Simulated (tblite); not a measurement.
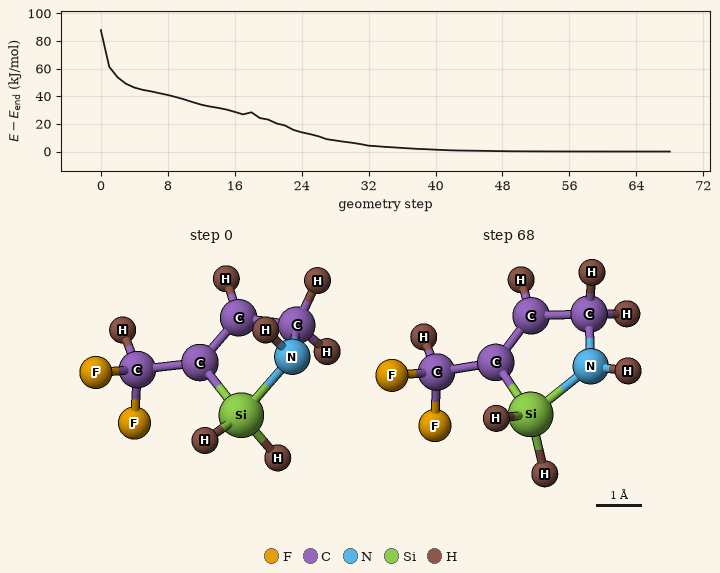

First and last geometry of a relaxation of C₄H₇F₂NSi, with the history of the run. The picture is a ball-and-stick view, seen at a tilt.

The calculation used GFN2-xTB geometry optimisation, gas phase (tblite 0.8.0). 

Q: Read the history and describe the run.

A: It converged. An H atom moves most after the best rigid fit: 1.77 Å. By element the largest moves are H 1.77 Å, N 0.39 Å, C 0.28 Å, Si 0.25 Å, F 0.25 Å. Some distances before and after: N–Si 1.821 → 1.716 Å, H–N 1.071 → 1.004 Å, C–C 1.451 → 1.492 Å, C–F 1.400 → 1.363 Å. Bond angles that change, for instance: Si–N–H 104.5° → 127.4°, C–N–Si 96.4° → 117.1°, N–Si–H 106.4° → 114.4°. Among other motions, torsion angles change about C–C by about 30°, C–Si by about 25°. Over 68 geometry steps the energy falls by 87.9 kJ/mol. The run took 0.7 s on 1 thread of Intel(R) Xeon(R) Processor @ 2.70GHz (shared host).
